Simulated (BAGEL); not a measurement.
# HF/3-21G (density fitting with qzvpp-jkfit) run of C2H3ClO (SMILES ClC1CO1)

What is the vertical singlet–triplet gap of C2H3ClO at HF/3-21G (density fitting with qzvpp-jkfit)? 

Program for the calculation: BAGEL 1.2.2.

3 further runs of the same task are left out: 2 that didn't finish, 1 set aside as unsound or not needed.

### 1 The structure to begin with

C2H3ClO: 7 atoms, total charge 0, spin state singlet. SMILES: `ClC1CO1`. Geometry: relaxed at PBE0-D4/def2-TZVP.

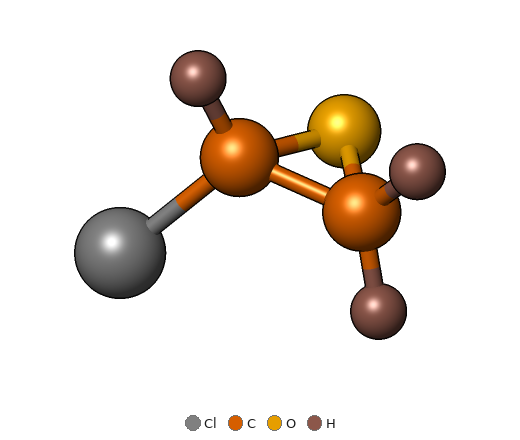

Viewed from a chosen angle; chlorine grey, carbon orange, oxygen amber, hydrogen brown.

### 2 A single-point energy at HF/3-21G (density fitting with qzvpp-jkfit)

Contents of input.json:

```json
{ "bagel" : [

{
  "title" : "molecule",
  "basis" : "3-21g",
  "df_basis" : "qzvpp-jkfit",
  "angstrom" : "true",
  "geometry" : [
    { "atom" : "Cl", "xyz" : [   -2.030400,    0.543000,   -0.035300 ] },
    { "atom" : "C", "xyz" : [   -0.390900,    0.144100,   -0.517600 ] },
    { "atom" : "C", "xyz" : [    0.620600,   -0.130100,    0.487800 ] },
    { "atom" : "O", "xyz" : [    0.028300,   -1.158600,   -0.310700 ] },
    { "atom" : "H", "xyz" : [   -0.154500,    0.587700,   -1.478700 ] },
    { "atom" : "H", "xyz" : [    0.321900,   -0.131100,    1.531400 ] },
    { "atom" : "H", "xyz" : [    1.666200,    0.077000,    0.277500 ] }
  ]
},
{
  "title" : "hf"
},
{
  "title" : "print",
  "file" : "orbitals.molden",
  "orbitals" : "true"
}

]}
```

Run with:

```console
$ BAGEL_NUM_THREADS=1 BAGEL input.json > input.out
```

What it wrote:

```text
* using 1 threads per process

  ===============================================================
  ===============================================================

  *** Geometry ***

  { "atom" : "Cl", "xyz" : [     -3.836900,      1.026121,     -0.066707 ] },
  { "atom" : "C", "xyz" : [     -0.738694,      0.272310,     -0.978122 ] },
  { "atom" : "C", "xyz" : [      1.172764,     -0.245853,      0.921808 ] },
  { "atom" : "O", "xyz" : [      0.053479,     -2.189437,     -0.587138 ] },
  { "atom" : "H", "xyz" : [     -0.291963,      1.110592,     -2.794338 ] },
  { "atom" : "H", "xyz" : [      0.608303,     -0.247743,      2.893927 ] },
  { "atom" : "H", "xyz" : [      3.148662,      0.145509,      0.524399 ] },

  Number of auxiliary basis functions:      409

  Since a DF basis is specified, we compute 2- and 3-index integrals:
    o Being stored without compression. Storage requirement is 0.007 GB

  Number of basis functions:       46
  Number of electrons      :       40

    * METHOD: MOLECULE                             0.11

  *** RHF ***

  === Nuclear Repulsion ===
   155.1993598516

      * DIIS with orbital gradients will be used.

  === RHF iteration (3-21g) ===
      0       -608.61389129          0.02136548           0.03
      1       -608.67846420          0.01400846           0.02
      2       -608.70509916          0.00183154           0.02
      3       -608.70613437          0.00045002           0.02
      4       -608.70621493          0.00017512           0.02
      5       -608.70623036          0.00003171           0.02
      6       -608.70623101          0.00000866           0.02
      7       -608.70623105          0.00000244           0.02
      8       -608.70623105          0.00000065           0.02
      9       -608.70623105          0.00000032           0.02
     10       -608.70623105          0.00000010           0.02
     11       -608.70623105          0.00000004           0.02
     12       -608.70623105          0.00000002           0.02
     13       -608.70623105          0.00000000           0.02
    * SCF iteration converged.

    * Permanent dipole moment:
           (   -0.911513,    -0.751457,    -0.109242) a.u.

    * METHOD: HF                                   0.42

    * METHOD: PRINT                                0.00

  ===============================================================
```

Run time: 0.68 s. Hardware: 1 thread of Arm Neoverse V2, shared host; peak memory 0.08 GiB.

### 3 The triplet

Contents of calc.json:

```json
{ "bagel" : [

{
  "title" : "molecule",
  "basis" : "3-21g",
  "df_basis" : "qzvpp-jkfit",
  "angstrom" : true,
  "geometry" : [
    { "atom" : "Cl", "xyz" : [   -2.030400,    0.543000,   -0.035300 ] },
    { "atom" : "C", "xyz" : [   -0.390900,    0.144100,   -0.517600 ] },
    { "atom" : "C", "xyz" : [    0.620600,   -0.130100,    0.487800 ] },
    { "atom" : "O", "xyz" : [    0.028300,   -1.158600,   -0.310700 ] },
    { "atom" : "H", "xyz" : [   -0.154500,    0.587700,   -1.478700 ] },
    { "atom" : "H", "xyz" : [    0.321900,   -0.131100,    1.531400 ] },
    { "atom" : "H", "xyz" : [    1.666200,    0.077000,    0.277500 ] }
  ]
},
{ "title" : "uhf", "nopen" : 2 },
{ "title" : "print", "file" : "orbitals.molden", "orbitals" : true }

]}
```

Run with:

```console
$ BAGEL_NUM_THREADS=1 BAGEL calc.json > calc.out
```

What it wrote:

```text
* using 1 threads per process

  ===============================================================
  ===============================================================

  *** Geometry ***

  { "atom" : "Cl", "xyz" : [     -3.836900,      1.026121,     -0.066707 ] },
  { "atom" : "C", "xyz" : [     -0.738694,      0.272310,     -0.978122 ] },
  { "atom" : "C", "xyz" : [      1.172764,     -0.245853,      0.921808 ] },
  { "atom" : "O", "xyz" : [      0.053479,     -2.189437,     -0.587138 ] },
  { "atom" : "H", "xyz" : [     -0.291963,      1.110592,     -2.794338 ] },
  { "atom" : "H", "xyz" : [      0.608303,     -0.247743,      2.893927 ] },
  { "atom" : "H", "xyz" : [      3.148662,      0.145509,      0.524399 ] },

  Number of auxiliary basis functions:      409

  Since a DF basis is specified, we compute 2- and 3-index integrals:
    o Being stored without compression. Storage requirement is 0.007 GB

  Number of basis functions:       46
  Number of electrons      :       40

    * METHOD: MOLECULE                             0.11

  *** Open-shell HF ***

  === Nuclear Repulsion ===
   155.1993598516

      * DIIS with orbital gradients will be used.

  === UHF iteration (3-21g) ===
      0       -608.30418006          0.03799735           0.05
      1       -608.37565934          0.02719612           0.05
      2       -608.39778908          0.01873982           0.05
      3       -608.41320133          0.00284635           0.05
      4       -608.41891852          0.00266331           0.05
      5       -608.42161161          0.00233834           0.05
      6       -608.42906942          0.00160637           0.05
      7       -608.43235969          0.00134149           0.05
      8       -608.43224105          0.00097488           0.05
      9       -608.43273336          0.00022277           0.05
     10       -608.43279049          0.00007746           0.05
     11       -608.43280131          0.00004805           0.05
     12       -608.43281042          0.00002436           0.05
     13       -608.43281264          0.00001169           0.05
     14       -608.43281303          0.00000890           0.05
     15       -608.43281321          0.00000700           0.05
     16       -608.43281329          0.00000560           0.05
     17       -608.43281334          0.00000431           0.06
     18       -608.43281337          0.00000368           0.05
     19       -608.43281340          0.00000336           0.05
     20       -608.43281342          0.00000320           0.05
     21       -608.43281344          0.00000308           0.05
     22       -608.43281347          0.00000284           0.05
     23       -608.43281351          0.00000244           0.05
     24       -608.43281354          0.00000201           0.05
     25       -608.43281357          0.00000162           0.05
     26       -608.43281358          0.00000133           0.05
     27       -608.43281359          0.00000103           0.05
     28       -608.43281359          0.00000078           0.05
     29       -608.43281359          0.00000064           0.05
     30       -608.43281359          0.00000052           0.05
     31       -608.43281359          0.00000043           0.05
     32       -608.43281359          0.00000038           0.05
     33       -608.43281359          0.00000036           0.05
     34       -608.43281359          0.00000034           0.05
     35       -608.43281359          0.00000030           0.05
     36       -608.43281359          0.00000026           0.05
     37       -608.43281359          0.00000023           0.05
     38       -608.43281360          0.00000020           0.05
     39       -608.43281360          0.00000017           0.05
     40       -608.43281360          0.00000014           0.05
     41       -608.43281360          0.00000010           0.05
     42       -608.43281360          0.00000008           0.05
     43       -608.43281360          0.00000006           0.05
     44       -608.43281360          0.00000005           0.05
     45       -608.43281360          0.00000004           0.05
     46       -608.43281360          0.00000003           0.05
     47       -608.43281360          0.00000003           0.05
     48       -608.43281360          0.00000002           0.05
     49       -608.43281360          0.00000002           0.05
     50       -608.43281360          0.00000002           0.05
     51       -608.43281360          0.00000002           0.05
     52       -608.43281360          0.00000001           0.05
     53       -608.43281360          0.00000001           0.05
     54       -608.43281360          0.00000001           0.05
    * SCF iteration converged.

    * S^2 (UHF) is 2.0071

    * Permanent dipole moment:
           (   -0.220230,    -0.895188,    -0.240195) a.u.

    * METHOD: UHF                                  2.84

    * METHOD: PRINT                                0.00

  ===============================================================
```

Wall time 3.3 s (1 thread of Arm Neoverse V2, shared host); peak memory 0.08 GiB.

### 4 Outcome

Level: HF/3-21G (density fitting with qzvpp-jkfit).

```
                                        quantity          value
                           singlet: total energy  -608.70623 Eh
                          singlet: dipole moment         3.02 D
                            singlet: HOMO energy      -11.79 eV
                            singlet: LUMO energy        5.46 eV
                          singlet: HOMO–LUMO gap       17.26 eV
                           triplet: total energy  -608.43281 Eh
                          triplet: dipole moment         2.42 D
                                   triplet: ⟨S²⟩          2.007
vertical energy of the triplet above the singlet       7.440 eV
```

**Reading.** At this shape the triplet lies 7.44 eV (718 kJ/mol) above the singlet.
